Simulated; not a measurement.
# Ta(100) / 5.0 Å vacuum / Ta(100): how fine must the k-mesh be?, part 2 of 2

A convergence test of the meshes for Ta(100) / 5.0 Å vacuum / Ta(100).

unnamed code; plane-wave DFT, PBE, PAW files; density and current solved under bias between two reservoirs (Landauer), atoms on ideal sites.

So far. Step 4 (Transmission mesh of span 50 Å): The biased cycles converged, and the potential of a lead differs from one period to the next by at most 84 meV, more than the few hundredths of an eV wanted.

## Step 5: Transmission mesh of span 90 Å

This rung takes 9×9 points for the density and 28×28 for the transmission; the ladder names a rung by the width, 90 Å, that the transmission's count times the spacing of lattice rows has to reach.

Input file input.yaml:

```yaml
crystal:
  lattice:
    - [3.30256, 0.0, 0.0]
    - [0.0, 3.30256, 0.0]
    - [0.0, 0.0, 65.23584]
  atoms:
    - { symbol: Ta, position: [0.0, 0.0, 0.1073029795] }
    - { symbol: Ta, position: [0.5, 0.5, 0.1326154457] }
    - { symbol: Ta, position: [0.0, 0.0, 0.157927912] }
    - { symbol: Ta, position: [0.5, 0.5, 0.1832403783] }
    - { symbol: Ta, position: [0.0, 0.0, 0.2085528446] }
    - { symbol: Ta, position: [0.5, 0.5, 0.2338653108] }
    - { symbol: Ta, position: [0.0, 0.0, 0.2591777771] }
    - { symbol: Ta, position: [0.5, 0.5, 0.2844902434] }
    - { symbol: Ta, position: [0.0, 0.0, 0.3098027097] }
    - { symbol: Ta, position: [0.5, 0.5, 0.335115176] }
    - { symbol: Ta, position: [0.0, 0.0, 0.3604276422] }
    - { symbol: Ta, position: [0.5, 0.5, 0.3857401085] }
    - { symbol: Ta, position: [0.0, 0.0, 0.4110525748] }
    - { symbol: Ta, position: [0.5, 0.5, 0.4363650411] }
    - { symbol: Ta, position: [0.0, 0.0, 0.4616775073] }
    - { symbol: Ta, position: [0.0, 0.0, 0.5383224927] }
    - { symbol: Ta, position: [0.5, 0.5, 0.5636349589] }
    - { symbol: Ta, position: [0.0, 0.0, 0.5889474252] }
    - { symbol: Ta, position: [0.5, 0.5, 0.6142598915] }
    - { symbol: Ta, position: [0.0, 0.0, 0.6395723578] }
    - { symbol: Ta, position: [0.5, 0.5, 0.664884824] }
    - { symbol: Ta, position: [0.0, 0.0, 0.6901972903] }
    - { symbol: Ta, position: [0.5, 0.5, 0.7155097566] }
    - { symbol: Ta, position: [0.0, 0.0, 0.7408222229] }
    - { symbol: Ta, position: [0.5, 0.5, 0.7661346892] }
    - { symbol: Ta, position: [0.0, 0.0, 0.7914471554] }
    - { symbol: Ta, position: [0.5, 0.5, 0.8167596217] }
    - { symbol: Ta, position: [0.0, 0.0, 0.842072088] }
    - { symbol: Ta, position: [0.5, 0.5, 0.8673845543] }
    - { symbol: Ta, position: [0.0, 0.0, 0.8926970205] }
kpoints:
  mp_grid: { grid: [9, 9, 1] }
hamiltonian:
  xc: pbe
scf:
  occupations: { method: fermi_dirac, width: 0.1 }
  max_iter: 80
output:
  current_voltage:
    leads: [[6, 8], [21, 23]]
    bias: [0.5]
    kmesh: [28, 28]
    de: 0.036
    electrode_ends: [14, 15]
  write_potential: true
  write_density: true
  volumetric_format: npy
```

The run is started by

```console
> dft run input.yaml --threads 4 --pin off --max-ram 15360MiB --backend cpu --events-out ev --progress --plain --runs-dir out
```

Numbers of over 12 decimals in the logs are rounded to 6 here.

What it wrote:

```text
[...]
Crystal: 30 atoms, lattice volume = 711.521 Å³
Basis set: ecut = 420 eV, 14051 PW (Γ)
Bands: 234, of which v1, the nominal top of the filled ones, is band 195 counted from 1 (194 counted from 0)
Symmetry: 16 space group operations
[...]
k-points: 15 of 81
[...]
SCF iter   1: F=—  HF=-297961.762618 eV  |F-HF|=—  |Δ(HF+E_count)|=         —  Δρ=1.34e-2  dr2=1.30e2  ethr=1.77e-3  ⟨swp⟩=7.9  Hψ=15732  notcnv=0  defer=31
[...]
SCF iter   9: F=-297960.830957 eV  HF=-297960.830957 eV  |F-HF|=8.96e-9  |Δ(HF+E_count)|=   2.44e-8  Δρ=9.16e-7  dr2=1.99e-8  ethr=2.56e-11  ⟨swp⟩=12.6  Hψ=10698  notcnv=0
SCF 1 converged in 9 iterations: F = -297960.830957 eV  dr2 = 1.99e-8
[...]
bias +0 V, iteration  1: dr2 1.76e-1 eV, mean Fermi level 13.4067 eV
bias +0 V, iteration  2: dr2 2.68e-3 eV, mean Fermi level 13.4065 eV
bias +0 V, iteration  3: dr2 2.84e-4 eV, mean Fermi level 13.4072 eV
bias +0 V, iteration  4: dr2 1.80e-5 eV, mean Fermi level 13.4075 eV
bias +0 V, iteration  5: dr2 7.60e-7 eV, mean Fermi level 13.4075 eV
bias +0 V, iteration  6: dr2 7.91e-8 eV, mean Fermi level 13.4076 eV
bias +0.5 V, iteration  1: dr2 1.18e3 eV, mean Fermi level 13.4233 eV
bias +0.5 V, iteration  2: dr2 6.13e1 eV, mean Fermi level 13.4080 eV
bias +0.5 V, iteration  3: dr2 2.87e-1 eV, mean Fermi level 13.4088 eV
bias +0.5 V, iteration  4: dr2 7.23e-3 eV, mean Fermi level 13.4075 eV
bias +0.5 V, iteration  5: dr2 2.12e-4 eV, mean Fermi level 13.4073 eV
bias +0.5 V, iteration  6: dr2 6.30e-5 eV, mean Fermi level 13.4069 eV
bias +0.5 V, iteration  7: dr2 8.23e-6 eV, mean Fermi level 13.4068 eV
bias +0.5 V, iteration  8: dr2 3.96e-7 eV, mean Fermi level 13.4068 eV
bias +0.5 V, iteration  9: dr2 1.58e-8 eV, mean Fermi level 13.4067 eV
transmission: 492 of 4920 steps passed
transmission: 984 of 4920 steps passed
[...]
transmission: 4920 of 4920 steps passed
[...]
SCF converged after 9 iterations
Free energy (F): -297960.830957 eV
[...]
Internal energy: -297959.607841 eV  (E = F + TS)
E sigma→0 (E₀):  -297960.219399 eV
Entropy (-TS):   -1.223116 eV (-40.771 meV/atom)
Fermi energy:    13.402845 eV
[...]
--- Band table (eV; the first three rows and the last of 15) ---
  k-point 0: bands = [... 191 lower, 14.1064, 14.1064, 14.1223, 14.1223, 14.1235, 14.1235, 14.1411, 14.1411, ... 35 higher]
  k-point 1: bands = [... 191 lower, 13.9394, 13.9411, 13.9436, 14.0202, 14.0203, 14.0332, 14.0443, 14.0570, ... 35 higher]
  k-point 2: bands = [... 191 lower, 13.4967, 13.5096, 13.5726, 13.7243, 13.7649, 13.8075, 13.8088, 13.9263, ... 35 higher]
  k-point 14: bands = [... 191 lower, 13.0462, 13.2190, 13.2266, 13.5277, 13.5407, 13.6720, 13.6803, 14.0261, ... 35 higher]
--- Current–voltage curve ---
[...]
electrodes : end at 30.12 and 35.12 Å
  density    : 358 bands, filled at a thermal energy of 1.000e-1 eV; current at 300 K
[...]
At 0 V the conductance is 1.6887e-5 S, 1.5483e14 S/m².
```

The job ended after 20 min (4 threads of Arm Neoverse V2, shared host; peak memory 7.5 GiB; 72 min of CPU time).

Numbers from this step:

- free energy: -297960.8310 eV
- energy at zero smearing: -297960.2194 eV
- Fermi energy: 13.40 eV
- conductance at 0 V: 1.55e14 S/m²
- conductance at 0 V per cell: 0.2179 G₀
- current at 0.5 V: 7.25e-6 A
- voltage drop at 0.5 V: 0.4547 V
- I/V at the lowest positive bias, per cell: 0.1872 G₀

Cell area 10.907 Å². Current through one cell, I against bias:

| bias (V) | current through one cell, I (μA) |
| --- | --- |
| 0.000 | 0 |
| 0.500 | 7.25 |

Curves for up to five of the biases; the window between the two Fermi levels is ±V/2. Transmission per spin, zone mean against energy, zero at the mean Fermi level; read off at these points:

| energy (eV) | 0 V | 0.5 V |
| --- | --- | --- |
| -0.540 | - | 0.107 |
| -0.468 | - | 0.142 |
| -0.360 | - | 0.119 |
| -0.288 | 0.131 | 0.0929 |
| -0.216 | 0.160 | 0.0825 |
| -0.108 | 0.187 | 0.140 |
| -0.036 | 0.208 | 0.169 |
| 0.000 | 0.215 | 0.181 |
| 0.036 | 0.229 | 0.197 |
| 0.108 | 0.245 | 0.229 |
| 0.216 | 0.316 | 0.278 |
| 0.288 | 0.346 | 0.278 |
| 0.360 | - | 0.245 |
| 0.468 | - | 0.171 |
| 0.540 | - | 0.156 |

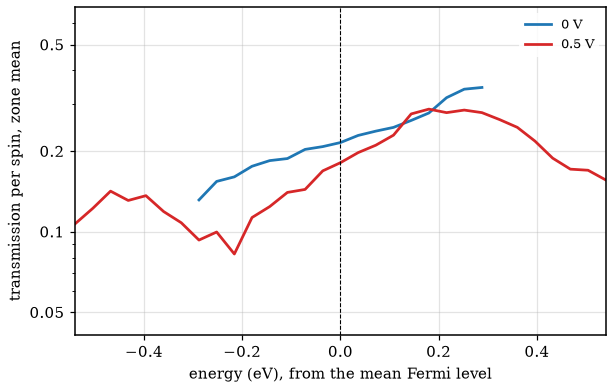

Transmission per spin, zone mean against energy.

The open channels of the leads at 0 V, zone mean by energy, zero at the Fermi level:

| energy (eV) | channels left | channels right |
| --- | --- | --- |
| -0.288 | 3.09 | 3.09 |
| -0.252 | 3.00 | 3.00 |
| -0.216 | 2.95 | 2.95 |
| -0.180 | 2.89 | 2.89 |
| -0.144 | 2.77 | 2.77 |
| -0.108 | 2.70 | 2.70 |
| -0.072 | 2.63 | 2.63 |
| -0.036 | 2.58 | 2.58 |
| 0.000 | 2.47 | 2.47 |
| 0.036 | 2.43 | 2.43 |
| 0.072 | 2.41 | 2.41 |
| 0.108 | 2.33 | 2.33 |
| 0.144 | 2.25 | 2.25 |
| 0.180 | 2.17 | 2.17 |
| 0.216 | 2.09 | 2.09 |
| 0.252 | 2.04 | 2.04 |
| 0.288 | 2.00 | 2.00 |

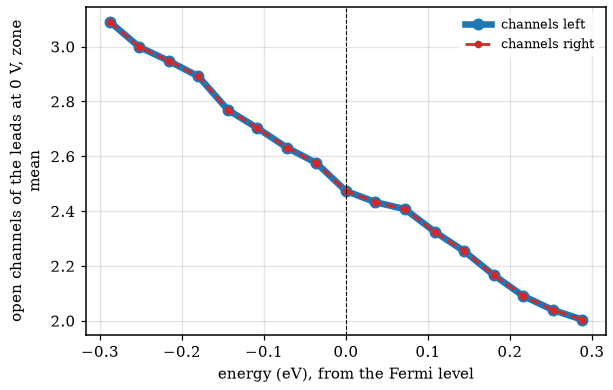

Open channels of the leads at 0 V, zone mean, plotted against energy.

The Hartree potential energy less that at 0 V, planar mean, 0.5 V by z:

| z (Å) | Hartree potential energy less that at 0 V, planar mean, 0.5 V (eV) |
| --- | --- |
| 0 | 2.0e-5 |
| 5 | 0.244 |
| 10 | 0.249 |
| 15 | 0.246 |
| 20 | 0.228 |
| 25 | 0.225 |
| 30 | 0.193 |
| 35 | -0.159 |
| 40 | -0.237 |
| 45 | -0.236 |
| 50 | -0.248 |
| 55 | -0.251 |
| 60 | -0.250 |
| 65 | -0.0125 |

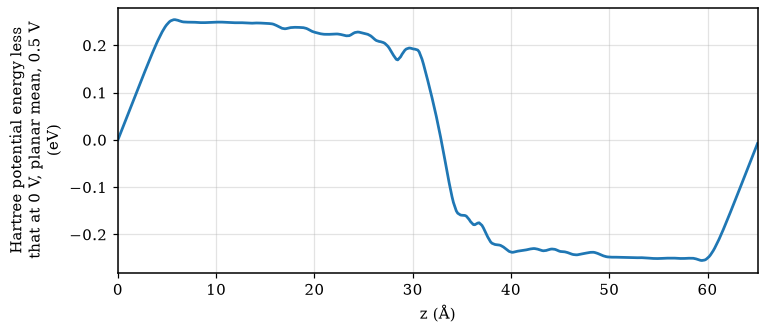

Hartree potential energy less that at 0 V, planar mean, 0.5 V, plotted against z.

The conductance at 0 V is 1.5e14 S/m², 0.49 % under the 1.6e14 S/m² of the last finished run.

## Step 6: Current against the setting

This step: plane-wave DFT, PBE, PAW files; density and current solved under bias between two reservoirs (Landauer), atoms on ideal sites; current against the mesh across the current.

The current at 0.5 V by span of the transmission's mesh:

| span of the transmission's mesh (Å) | current at 0.5 V (μA) |
| --- | --- |
| 12.0 | 9.81 |
| 25.0 | 7.20 |
| 50.0 | 6.93 |
| 90.0 | 7.25 |

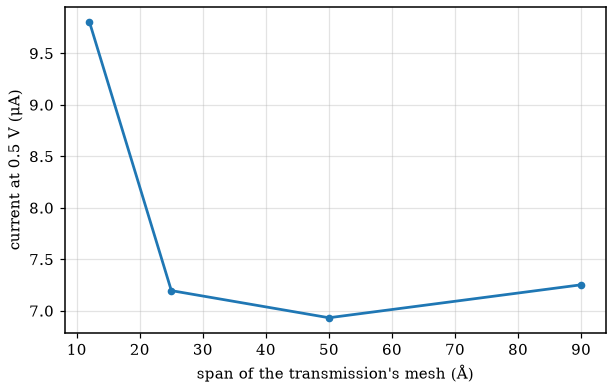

Current at 0.5 V, plotted against span of the transmission's mesh.

The conductance at 0 V by span of the transmission's mesh:

| span of the transmission's mesh (Å) | conductance at 0 V (S/m²) |
| --- | --- |
| 12.0 | 1.9e14 |
| 25.0 | 1.5e14 |
| 50.0 | 1.6e14 |
| 90.0 | 1.5e14 |

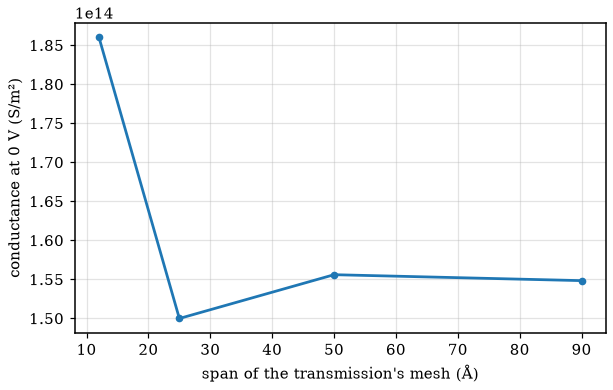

Conductance at 0 V against span of the transmission's mesh.

## Step 7: What came out

| Item | Value |
| --- | --- |
| current at 0.5 V, least span asked of the mesh across the current 50 Å | 6.932 µA |
| current at 0.5 V, least span asked of the mesh across the current 90 Å | 7.252 µA |

**Reading.** Over the ladder the current at 0.5 V spans 41 %. Against the dearest finished run (20 min), the cheapest (4.3 min) is 35 % off in the current and the next-dearest (11 min) 4.4 %. The dearest run is a reference, not a converged limit. Both meshes change along the ladder, but the two middle rungs share the density's mesh: between them the current moves by 3.7 %, the effect of the transmission's mesh alone. On every other k-point the current of the dearest run differs by up to 1.7 % (at 0.5 V), a sign, though no proof, that the mesh serves. The drop across the junction at 0.5 V runs from 0.418 to 0.469 V, and the leads' misfit from 68 to 98 meV. Spin-orbit coupling is left out, which matters for Ta.

[Logs are printed without paths, hosts, clocks, repeated set-up lines and the standing remarks that a program may print on its own settings, such as how far it seeks lower states.]

[Hosts, paths, dates, database ids (printed as entryN), source tags and the programs' standing remarks are cut or masked in the printed files.]
